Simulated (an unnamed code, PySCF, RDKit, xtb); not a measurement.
# Solving BCNSe, step by step, part 2 of 2

Task: start from the formula BCNSe, draw up candidate structures, narrow them down in stages, and characterise the one that lies lowest at 298.15 K.

xtb, the unnamed code and PySCF; isolated molecules. The steps go on from the part before.

## 11. Putting it together

Energies in kcal/mol from c007a; G adds the thermal terms to the CCSD(T)/def2-TZVPP energy. The columns left of the relaxed level are at the tight-binding geometries.

| label | SMILES | spin | GFN2-xTB | HF/STO-3G | r2SCAN-D4/def2-SVP | BLYP-D3(BJ)/def2-SVP | HF/def2-TZVPP | MP2/def2-TZVPP | CCSD(T)/def2-TZVPP | G | share at equilibrium | T1 |
| --- | --- | --- | --- | --- | --- | --- | --- | --- | --- | --- | --- | --- |
| c007a | N#CB=[Se] | singlet | 0.0 | 0.0 | 0.0 | 0.0 | 0.0 | 0.0 | 0.0 | 0.0 | 100.0 % | 0.017 |
| c788a | [C-]#[N+]B=[Se] | singlet | 4.6 | 0.6 | 3.2 | 3.6 | -6.6 | 11.3 | 5.7 | 5.6 | < 0.1 % | 0.020 |
| c200a | [B][N][C][Se] ‡ | singlet | 44.4 | 78.7 | 52.7 | 48.9 | 49.5 | 61.6 | 55.7 | 54.9 | < 0.1 % | 0.019 |

‡ marks the bonded skeleton alone, with all bonds drawn single: no Lewis structure was assigned that passes a check against the bond lengths.

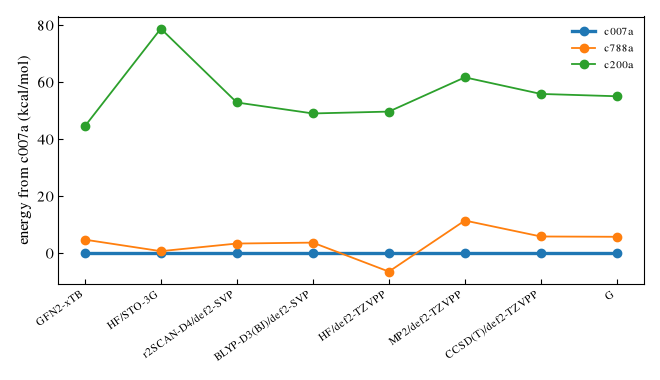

The finalists at each level, measured from c007a.

Lowest found: c007a, `N#CB=[Se]`, a singlet of point group C∞v. Bond lengths: C1–B2 1.490 Å, C1–N3 1.178 Å, B2–Se4 1.750 Å. Angles: C1–B2–Se4 180.0°, B2–C1–N3 180.0°.

```xyz
4

C     0.0000    0.0000   -0.8882
B     0.0000    0.0000    0.6019
N     0.0000    0.0000   -2.0661
Se    0.0000    0.0000    2.3523
```

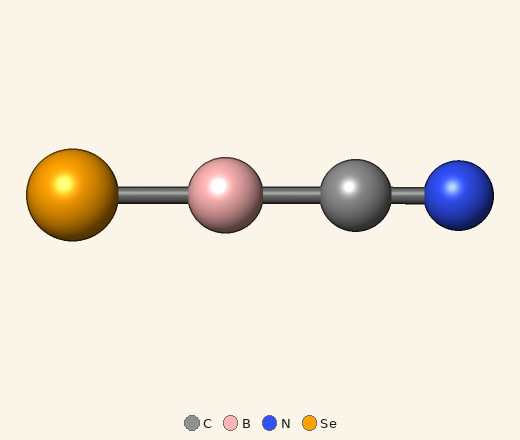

The lowest structure found, seen from a chosen angle (carbon grey, boron pink, nitrogen blue, selenium orange).

## 12. Density, orbitals and dipole (PBE0/def2-TZVPD)

Contents of input.yaml:

```yaml
crystal:
  periodic: [false, false, false]
  atoms:
    - {symbol: C, position_ang: [0.000000, 0.000000, -0.888159]}
    - {symbol: B, position_ang: [0.000000, 0.000000, 0.601948]}
    - {symbol: N, position_ang: [0.000000, 0.000000, -2.066077]}
    - {symbol: Se, position_ang: [0.000000, 0.000000, 2.352288]}
basis:
  gaussian: {orbitals: def2-TZVPD}
magnetization: {spin_polarized: false}
hamiltonian: {xc: pbe0}
output: {forces: true, orbitals: {seedname: orbitals}}
```

The run is started by

```bash
$ dft run input.yaml --threads 1 --pin off --max-ram 2610MiB --events-out events.jsonl --progress --plain --runs-dir runs
```

Output (excerpt; [...] marks lines left out):

```text
Warning: RAYON_NUM_THREADS=1 ignored (pool sized by the plan → 1); use --threads N
Functional definition: PBE0
  name "PBE0"
[...]
971 factors; their error is unknown
[...]
mean field -68541.94394365 eV, -2518.8699805308 hartree, gradient 4.4e-5 eV, S^2 0.000000; 0 other end points of the search recorded, 0 dependent functions left out
[...]
reference -68541.94397973 eV, -2518.8699818569 hartree; 26, 26 occupied and 142, 142 virtual orbitals, 971 factors
Total energy: -68541.94397973 eV, -2518.8699818569 hartree
Atom 0 at     0.000000     0.000000    -0.888159 Å, force     0.000000    -0.000000    -2.463690 eV/Å
Atom 1 at     0.000000     0.000000     0.601948 Å, force    -0.000000     0.000000     0.766615 eV/Å
Atom 2 at     0.000000     0.000000    -2.066077 Å, force     0.000000     0.000000     2.684092 eV/Å
Atom 3 at     0.000000     0.000000     2.352288 Å, force     0.000000    -0.000000    -0.987017 eV/Å
Dipole moment:     0.000000    -0.000000     0.384975 e Å
```

Run time: 7.8 s. Hardware: 1 thread of Arm Neoverse V1, shared host.

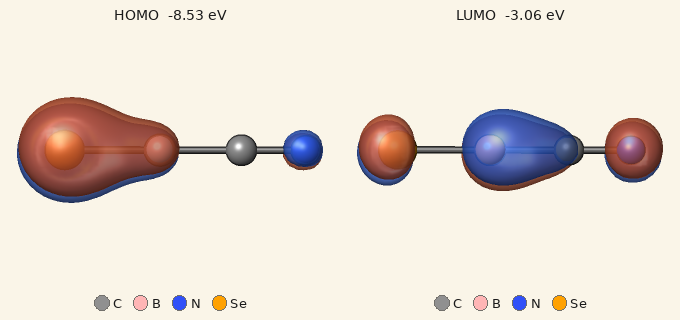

Frontier orbitals of this run, surfaces at ±0.2 Å^-3/2.

## 13. Frequencies after a tight-binding relaxation (GFN2-xTB)

Contents of start.xyz:

```xyz
4
c007a
C      0.000000     0.000000    -0.888159
B      0.000000     0.000000     0.601948
N      0.000000     0.000000    -2.066077
Se     0.000000     0.000000     2.352288
```

The run is started by

```bash
$ xtb start.xyz --gfn 2 --ohess tight
```

Output (excerpt; [...] marks lines left out):

```text
* xtb version 6.7.1
[...]
          :  # basis functions                  22          :
[...]
          :  # electrons                        18          :
[...]
          :  Hamiltonian                  GFN2-xTB          :
[...]
          :  net charge                          0          :
          :  unpaired electrons                  0          :
[...]
   *** convergence criteria satisfied after 14 iterations ***
[...]
   *** GEOMETRY OPTIMIZATION CONVERGED AFTER 4 ITERATIONS ***
[...]
   *** convergence criteria satisfied after 3 iterations ***
[...]
         ::                     SUMMARY                     ::
         :::::::::::::::::::::::::::::::::::::::::::::::::::::
         :: total energy              -9.431205324421 Eh    ::
         :: gradient norm              0.000153573501 Eh/a0 ::
         :: HOMO-LUMO gap              3.167620461340 eV    ::
         ::.................................................::
         :: SCC energy                -9.585048202165 Eh    ::
         :: -> isotropic ES            0.025492976561 Eh    ::
         :: -> anisotropic ES          0.002568441500 Eh    ::
         :: -> anisotropic XC          0.016064862756 Eh    ::
         :: -> dispersion             -0.002283861020 Eh    ::
         :: repulsion energy           0.153842877744 Eh    ::
         :: add. restraining           0.000000000000 Eh    ::
         :: total charge              -0.000000000000 e     ::
         :::::::::::::::::::::::::::::::::::::::::::::::::::::
[...]
         9        2.0000           -0.4245045             -11.5514 (HOMO)
        10                         -0.3080966              -8.3837 (LUMO)
[...]
     #   Z          covCN         q      C6AA      α(0)
Molecule has the following symmetry elements: (Cinf) (sigma)
It seems to be the Cinfv point group
     1   6          1.817     0.044    30.052     8.858
     2   5          1.813     0.260    36.270    12.687
     3   7          0.911    -0.180    24.893     7.216
     4  34          0.908    -0.124   230.705    26.619
[...]
          | TOTAL ENERGY               -9.431205324416 Eh   |
          | TOTAL ENTHALPY             -9.413573670477 Eh   |
          | TOTAL FREE ENERGY          -9.445084301013 Eh   |
          | GRADIENT NORM               0.000153702883 Eh/α |
[...]
```

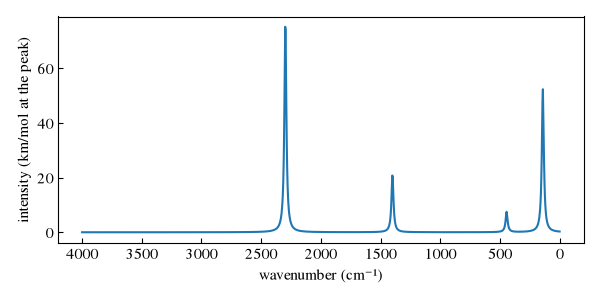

Harmonic infrared spectrum, unscaled, lines broadened by 10 cm⁻¹.

## 14. Electronic excitations (TD-PBE0/def2-SVPD)

An in-house driver calls PySCF's response routines at TD-PBE0/def2-SVPD; it has no typed input.

Output:

```text
coarse grid: 22816 points
cycle   1  E = -2518.4220751685  dE = -4.580e-01  |g| = 3.129e-01  |ddm| = 3.196e+00
cycle   2  E = -2518.2610969158  dE =  1.610e-01  |g| = 8.340e-01  |ddm| = 1.144e+00
cycle   3  E = -2518.4523534702  dE = -1.913e-01  |g| = 5.663e-02  |ddm| = 7.825e-01
cycle   4  E = -2518.4525697010  dE = -2.162e-04  |g| = 1.983e-02  |ddm| = 7.173e-02
cycle   5  E = -2518.4526098112  dE = -4.011e-05  |g| = 1.314e-02  |ddm| = 4.049e-02
cycle   6  E = -2518.4526600979  dE = -5.029e-05  |g| = 1.883e-03  |ddm| = 1.733e-02
cycle   7  E = -2518.4526613233  dE = -1.225e-06  |g| = 3.511e-04  |ddm| = 2.765e-03
final grid: 46488 points
cycle   8  E = -2518.4526628920  dE =  2.103e-08  |g| = 4.574e-04  |ddm| = 9.064e-04
cycle   9  E = -2518.4526626480  dE =  2.440e-07  |g| = 1.062e-03  |ddm| = 1.327e-03
cycle  10  E = -2518.4526629439  dE = -2.959e-07  |g| = 1.727e-04  |ddm| = 9.745e-04
cycle  11  E = -2518.4526629494  dE = -5.471e-09  |g| = 1.798e-05  |ddm| = 1.767e-04
cycle  12  E = -2518.4526629495  dE = -7.685e-11  |g| = 9.585e-06  |ddm| = 3.684e-05
converged SCF energy = -2518.4526629495

Static polarisability (au): isotropic 60.881, principal 41.218 41.218 100.208

Singlet excitations
state   eV       nm        f      main configurations
  1   3.7476    330.8   0.00000   H-1->L+1 0.43, H->L 0.43
  2   3.9753    311.9   0.00000   H->L+1 0.33, H-1->L 0.33, H->L 0.17
  3   3.9753    311.9   0.00000   H->L 0.33, H-1->L+1 0.33, H->L+1 0.17
  4   6.0424    205.2   0.00000   H-3->L 0.31, H-4->L+1 0.31, H-4->L 0.18
  5   6.1974    200.1   0.80281   H-1->L 0.40, H->L+1 0.40
  6   6.3302    195.9   0.00000   H-4->L+1 0.49, H-3->L 0.49
  7   6.3302    195.9   0.00000   H-3->L+1 0.49, H-4->L 0.49
  8   6.6127    187.5   0.01485   H-2->L 0.91

Triplet excitations (Tamm-Dancoff, eV): 2.9575 3.2898 3.2899
```

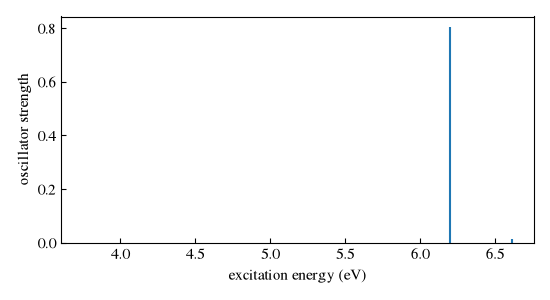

Vertical excitations as sticks.

The roots found:

| excited state | energy (eV) | strength |
| --- | --- | --- |
| 1 | 3.748 | 0.0000 |
| 2 | 3.975 | 0.0000 |
| 3 | 3.975 | 0.0000 |
| 4 | 6.042 | 0.0000 |
| 5 | 6.197 | 0.8028 |
| 6 | 6.330 | 0.0000 |
| 7 | 6.330 | 0.0000 |
| 8 | 6.613 | 0.0149 |

## 15. NMR shieldings (GIAO PBE0/pcSseg-1)

An in-house driver calls PySCF's response routines at GIAO PBE0/pcSseg-1; it has no typed input.

Output:

```text
coarse grid: 22816 points
cycle   1  E = -2518.5252627818  dE = -5.596e-01  |g| = 7.056e-01  |ddm| = 2.414e+00
cycle   2  E = -2518.4018143381  dE =  1.234e-01  |g| = 8.259e-01  |ddm| = 7.761e-01
cycle   3  E = -2518.4894949059  dE = -8.768e-02  |g| = 5.543e-01  |ddm| = 8.016e-01
cycle   4  E = -2518.5609191166  dE = -7.142e-02  |g| = 5.200e-02  |ddm| = 3.357e-01
cycle   5  E = -2518.5609654915  dE = -4.637e-05  |g| = 2.872e-02  |ddm| = 4.828e-02
cycle   6  E = -2518.5612498909  dE = -2.844e-04  |g| = 6.383e-03  |ddm| = 3.155e-02
cycle   7  E = -2518.5612575404  dE = -7.649e-06  |g| = 1.332e-03  |ddm| = 6.847e-03
final grid: 46488 points
cycle   8  E = -2518.5612458400  dE =  9.412e-07  |g| = 2.248e-03  |ddm| = 3.723e-03
cycle   9  E = -2518.5612399122  dE =  5.928e-06  |g| = 4.932e-03  |ddm| = 7.031e-03
cycle  10  E = -2518.5612472526  dE = -7.340e-06  |g| = 5.503e-04  |ddm| = 4.931e-03
cycle  11  E = -2518.5612473347  dE = -8.212e-08  |g| = 1.979e-04  |ddm| = 4.678e-04
cycle  12  E = -2518.5612473430  dE = -8.284e-09  |g| = 2.802e-05  |ddm| = 1.106e-04
cycle  13  E = -2518.5612473432  dE = -2.669e-10  |g| = 1.421e-06  |ddm| = 2.837e-05
converged SCF energy = -2518.5612473432

GIAO shielding tensors (ppm)
atom      isotropic    diamagn.    paramagn.     s11        s22        s33       span
  0 C       58.739     260.323    -201.584    -54.657    -54.657    285.532    340.189
  1 B       59.745     202.882    -143.137    -23.530    -23.530    226.294    249.824
  2 N      -95.139     333.876    -429.015   -313.076   -313.076    340.737    653.813
  3 Se    1747.443    3001.106   -1253.663   1118.349   1118.349   3005.629   1887.280
```

Isotropic shieldings, averaged over atoms that the bond graph makes equivalent (absolute, not shifts; non-relativistic, which misses 10 ppm and more beside bromine and heavier atoms):

| atoms | shielding (ppm) |
| --- | --- |
| C1 | 58.7 |
| B2 | 59.7 |
| N3 | -95.1 |
| Se4 | 1747.4 |

## 16. The cation at the same geometry (PBE0/def2-TZVPD)

Contents of input.yaml:

```yaml
basis:
  gaussian:
    orbitals: def2-TZVPD
crystal:
  periodic: [false, false, false]
  atoms:
    - {symbol: C, position_ang: [0.000000, 0.000000, -0.888159]}
    - {symbol: B, position_ang: [0.000000, 0.000000, 0.601948]}
    - {symbol: N, position_ang: [0.000000, 0.000000, -2.066077]}
    - {symbol: Se, position_ang: [0.000000, 0.000000, 2.352288]}
total_charge: 1
magnetization:
  spin_polarized: true
  initial_magnetization: 1
hamiltonian:
  xc: pbe0
```

The run is started by

```bash
$ dft run input.yaml --threads 1 --pin off --max-ram 2610MiB --events-out events.jsonl --progress --plain --runs-dir runs
```

Output:

```text
Warning: RAYON_NUM_THREADS=1 ignored (pool sized by the plan → 1); use --threads N
[... 2 set-up lines as earlier in the session ...]
  parameter a = 0.25
  parameter kappa = 0.804
  parameter beta = 0.06672455060314922
  exchange = (1 - a)*pbe_x(kappa = kappa, mu = beta*pi^2/3) + a*exact_x
  correlation = pbe_c(beta = beta)
971 factors; their error is unknown
mean field evaluation 1: about -68512.4687 eV, gradient 5.6e1 eV
mean field evaluation 2: about -68269.4700 eV, gradient 1.4e2 eV
mean field evaluation 4: about -68523.0730 eV, gradient 4.0e1 eV
mean field evaluation 8: about -68530.9243 eV, gradient 2.1e-1 eV
mean field evaluation 16: about -68531.2233 eV, gradient 2.4e-3 eV
mean field -68531.22327833 eV, -2518.4760033469 hartree, gradient 2.1e-5 eV, S^2 0.759485; 0 other end points of the search recorded, 0 dependent functions left out
reference -68531.22330648 eV, -2518.4760043814 hartree; 26, 25 occupied and 142, 143 virtual orbitals, 971 factors
Total energy: -68531.22330648 eV, -2518.4760043814 hartree
```

Wall time 14 s (1 thread of Arm Neoverse V1, shared host).

Difference from the parent: 10.72 eV.

## 17. The anion at the same geometry (PBE0/def2-TZVPD)

Contents of input.yaml:

```yaml
crystal:
  periodic: [false, false, false]
  atoms:
    - {symbol: C, position_ang: [0.000000, 0.000000, -0.888159]}
    - {symbol: B, position_ang: [0.000000, 0.000000, 0.601948]}
    - {symbol: "N", position_ang: [0.000000, 0.000000, -2.066077]}
    - {symbol: Se, position_ang: [0.000000, 0.000000, 2.352288]}
basis:
  gaussian:
    orbitals: def2-TZVPD
total_charge: -1
magnetization:
  spin_polarized: true
  initial_magnetization: 1
hamiltonian:
  xc: pbe0
scf:
  lower_state_search: "off"
```

The run is started by

```bash
$ dft run input.yaml --threads 1 --pin off --max-ram 2610MiB --events-out events.jsonl --progress --plain --runs-dir runs
```

Output (excerpt; [...] marks lines left out):

```text
Warning: RAYON_NUM_THREADS=1 ignored (pool sized by the plan → 1); use --threads N
[... 2 set-up lines as earlier in the session ...]
[...]
971 factors; their error is unknown
[...]
mean field -68543.09831381 eV, -2518.9124028519 hartree, gradient 8.1e-6 eV, S^2 0.759651; 0 other end points of the search recorded, 0 dependent functions left out
reference -68543.09835151 eV, -2518.9124042372 hartree; 27, 26 occupied and 141, 142 virtual orbitals, 971 factors
Total energy: -68543.09835151 eV, -2518.9124042372 hartree
Checks for a lower state left out: stability, starts, cluster_reference, orbital_swaps, neighbouring_geometries, increment
```

Wall time 9.3 s (1 thread of Arm Neoverse V1, shared host).

Parent less the species with the added electron: 1.15 eV.

## 18. The triplet at the same geometry (PBE0/def2-TZVPD)

Contents of input.yaml:

```yaml
crystal:
  periodic: [false, false, false]
  atoms:
    - {symbol: C, position_ang: [0.000000, 0.000000, -0.888159]}
    - {symbol: B, position_ang: [0.000000, 0.000000, 0.601948]}
    - {symbol: N, position_ang: [0.000000, 0.000000, -2.066077]}
    - {symbol: Se, position_ang: [0.000000, 0.000000, 2.352288]}
basis:
  gaussian: {orbitals: def2-TZVPD}
magnetization: {spin_polarized: true, initial_magnetization: 2}
hamiltonian: {xc: {name: PBE0}}
```

The run is started by

```bash
$ dft run input.yaml --threads 1 --pin off --max-ram 2610MiB --events-out events.jsonl --progress --plain --runs-dir runs
```

Output (excerpt; [...] marks lines left out):

```text
Warning: RAYON_NUM_THREADS=1 ignored (pool sized by the plan → 1); use --threads N
[... 7 set-up lines as earlier in the session ...]
971 factors; their error is unknown
mean field evaluation 1: about -68528.8619 eV, gradient 4.0e1 eV
mean field evaluation 2: about -68372.2817 eV, gradient 1.5e2 eV
mean field evaluation 4: about -68536.6139 eV, gradient 1.7e1 eV
mean field evaluation 8: about -68538.1174 eV, gradient 2.1e-1 eV
mean field evaluation 16: about -68538.4163 eV, gradient 2.7e-3 eV
mean field evaluation 32: about -68538.1181 eV, gradient 5.2e-2 eV
mean field -68538.77987793 eV, -2518.7537032605 hartree, gradient 1.2e-5 eV, S^2 2.018499; 4 other end points of the search recorded, 0 dependent functions left out
reference -68538.77991554 eV, -2518.7537046424 hartree; 27, 25 occupied and 141, 143 virtual orbitals, 971 factors
Total energy: -68538.77991554 eV, -2518.7537046424 hartree
```

Wall time 46 s (1 thread of Arm Neoverse V1, shared host).

It lies 3.16 eV above the singlet.

## 19. Stability of the closed-shell solution (PBE0/def2-SVP)

Contents of calc.py:

```python
from pyscf import gto, dft

molecule = gto.M(
    atom='C 0.000000 0.000000 -0.888159; B 0.000000 0.000000 0.601948; N 0.000000 0.000000 -2.066077; Se 0.000000 0.000000 2.352288',
    verbose=3,
    max_memory=1860,
    basis='def2-svp',
)

mf = dft.RKS(molecule, xc='pbe0')
mf = mf.density_fit(auxbasis='def2-universal-jkfit')
mf.grids.level = 3
mf.max_cycle = 100
mf.kernel()
if not mf.converged:
    mf = mf.newton().run(mf.mo_coeff, mf.mo_occ)

energy = mf.e_tot
print(f'total energy: {energy:.8f} hartree')
mo_i, mo_e, stable_i, stable_e = mf.stability(internal=True, external=True, return_status=True)
print('stable: internal', stable_i, 'external', stable_e)
```

The run is started by

```bash
$ OMP_NUM_THREADS=1 python calc.py
```

Output:

```text
converged SCF energy = -2518.44682548382
total energy: -2518.44682548 hartree
<class 'pyscf.df.df_jk.DFRKS'> wavefunction is stable in the internal stability analysis
<class 'pyscf.df.df_jk.DFRKS'> wavefunction is stable in the real -> complex stability analysis
<class 'pyscf.df.df_jk.DFRKS'> wavefunction is stable in the RHF/RKS -> UHF/UKS stability analysis
stable: internal True external True
```

## 20. Results

This closing draws on all 2 parts.

```
                                                       quantity                                                                    value
                                         lowest structure found                                                  N#CB=[Se], singlet, C∞v
                                                  next finalist                       [C-]#[N+]B=[Se], singlet, 5.6 kcal/mol higher in G
                      share at equilibrium, among the finalists                                                                  100.0 %
                                                         funnel  21 starts, 15 minima at GFN2-xTB, 7 screening runs, 3 relaxed, 3 ranked
harmonic wavenumbers, lowest and highest (BLYP-D3(BJ)/def2-SVP)                                                        172 and 2214 cm⁻¹
                            rotational constants, same geometry                                                             0.05457 cm⁻¹
                                dipole moment (PBE0/def2-TZVPD)                                                                   1.85 D
                                  HOMO energy (PBE0/def2-TZVPD)                                                                 -8.53 eV
                                  LUMO energy (PBE0/def2-TZVPD)                                                                 -3.06 eV
                                HOMO–LUMO gap (PBE0/def2-TZVPD)                                                                  5.47 eV
                          lowest excitation (TD-PBE0/def2-SVPD)                                                      3.75 eV (f = 0.000)
            lowest triplet excitation, same level, Tamm-Dancoff                                                                  2.96 eV
                                     vertical ionisation energy                                                                 10.72 eV
                                     vertical electron affinity                                                                  1.15 eV
                                  vertical triplet less singlet                                                                 +3.16 eV
```

**Reading.** The lowest structure found is `N#CB=[Se]`. The margin of 5.6 kcal/mol over the next finalist is beyond the usual error of the last level; it says nothing of structures that weren't ranked. GFN2-xTB, HF/STO-3G, r2SCAN-D4/def2-SVP, BLYP-D3(BJ)/def2-SVP and MP2/def2-TZVPP already put its bonding pattern lowest among the structures in one piece; HF/def2-TZVPP favours the singlet [C-]#[N+]B=[Se]. A large T1 diagnostic among the finalists warns that one reference determinant may not suffice. It concerns: the finalist [C-]#[N+]B=[Se] (singlet). The search is not exhaustive (a finite list of starts, one conformer a finalist), so a lower isomer can't be ruled out.
